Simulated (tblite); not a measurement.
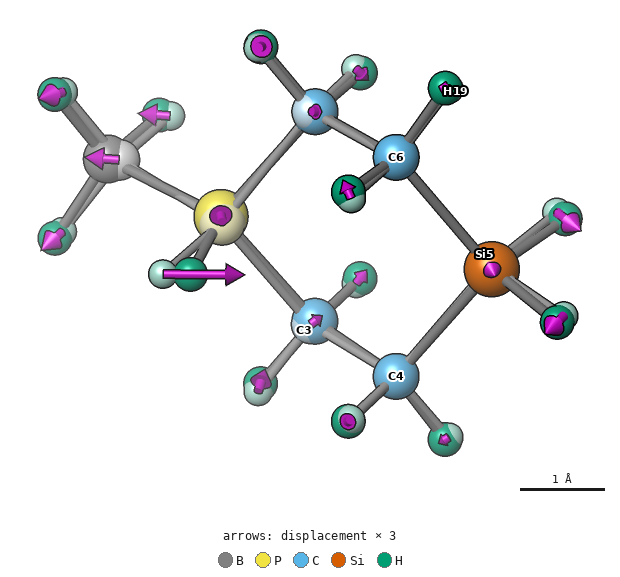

This is a relaxation of C4H14BPSi. The starting structure is drawn faded, the final one solid; purple arrows show the displacements, 3 times their true length. The two geometries are superimposed by the best rigid fit.

The picture is a ball-and-stick view, seen at a tilt.

The calculation used GFN2-xTB geometry optimisation, gas phase in tblite. 

What happened in the run?

The atom that moves furthest after the best rigid fit is an H atom (0.33 Å). By element the largest moves are H 0.33 Å, B 0.15 Å, P 0.13 Å, Si 0.09 Å, C 0.07 Å. Near-neighbour distances that change, for instance: P–Si 3.354 → 3.458 Å, C–Si 1.877 → 1.902 Å, C–H 1.121 → 1.095 Å, C–C 1.545 → 1.526 Å. Bond angles that change, for instance: C–P–H 110.1° → 99.2°, B–P–H 109.6° → 119.7°, B–P–C 108.9° → 115.6°. After 66 geometry steps the energy has fallen by 9.79 kcal/mol. The run took 0.42 s on 1 thread of Arm Neoverse V2 (shared host).
